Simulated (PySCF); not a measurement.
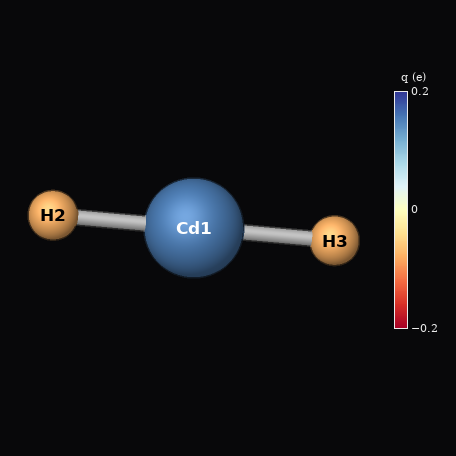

Atoms are coloured by their Mulliken charges. The geometry was computed by an optimisation with PBE0/x2c-TZVP (spin-free X2C). Method: RKS-based PBE0, Cd x2c-TZVPall, H x2c-TZVPall; spin-free X2C-1e, Gaussian nucleus; density fitting (PySCF 2.14.0).

List the Mulliken charges.

```json
{"atom": "Cd1", "value (e)": "0.15"}
{"atom": "H2", "value (e)": "−0.08"}
{"atom": "H3", "value (e)": "−0.08"}
```

Mulliken values depend strongly on the basis set and can even reverse the polarity of a bond.

Cost: the PySCF run behind this (3 atoms in its input) needed 16 s (wall time) on 2 threads of Arm Neoverse N1. The host was shared with other jobs.
